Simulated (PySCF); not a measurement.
System: C₆H₁₅OP.

Input

```
{"job": {"kind": "nmr", "xc": "PBE0", "basis": "pcSseg-1"}, "charge": 0, "multiplicity": 1}
C      3.006172    -0.279242    -0.945307
C      2.535385    -0.637029     0.454132
P      0.928901     0.111337     0.925445
O      0.519342    -0.205056     2.296094
C     -0.285499    -0.373672    -0.358340
C     -1.700818    -0.033278     0.102147
C     -1.836421     1.471529     0.300558
C     -2.729982    -0.552482    -0.898456
H      2.369495    -0.735757    -1.699075
H      2.986936     0.799423    -1.086344
H      4.024890    -0.626783    -1.104305
H      3.249271    -0.292918     1.208951
H      2.430348    -1.718916     0.581258
H      1.165409     1.469718     0.698047
H     -0.052230     0.115724    -1.304568
H     -0.182478    -1.456462    -0.489151
H     -1.859995    -0.522508     1.069503
H     -1.148613     1.802806     1.078237
H     -1.611654     2.005180    -0.621675
H     -2.847512     1.726779     0.608597
H     -2.640980    -1.629739    -1.022011
H     -3.737474    -0.330396    -0.554963
H     -2.587246    -0.081272    -1.869578
```

Launched as:

```sh
OMP_NUM_THREADS=1 python probes_run.py task.json out
```

Geometry: GFN2-xTB.

Method: PySCF 2.14.0, PBE0/pcSseg-1, SCF density, gas phase, non-relativistic.

### What will maps of the electron density and electron localisation function show?

C–C (1.53 Å): the density is about 1.6 e/Å³ at the midpoint; the ELF peaks at about 0.95 between the atoms; a shared electron pair.
C–P (1.83 Å): ρ at the midpoint is about 1.2 e/Å³; the ELF peaks at about 0.95 between the atoms: a covalent bond.
C–H (1.09 Å): ρ is about 2 e/Å³ halfway; the ELF climbs to about 1 towards the hydrogen, as it does in any bond to H; an ordinary covalent bond to hydrogen.

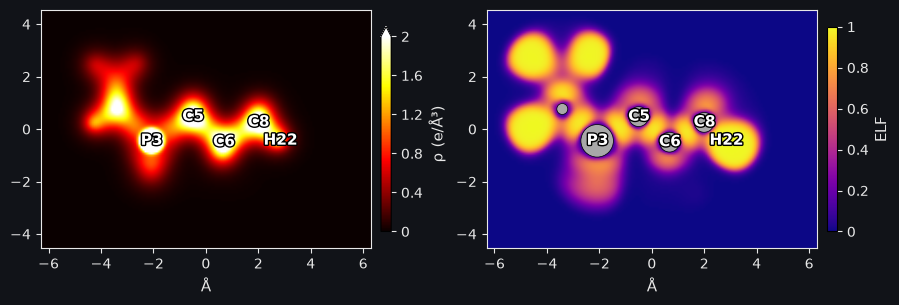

Computed electron density and electron localisation function on the plane of atoms P3, C5 and C6, in this order. Grey discs cover the atomic cores in the ELF map. 

Cost: the PBE0/pcSseg-1 NMR shielding run behind this (23 atoms in its input) took 2.6 min on one thread (processor not recorded).
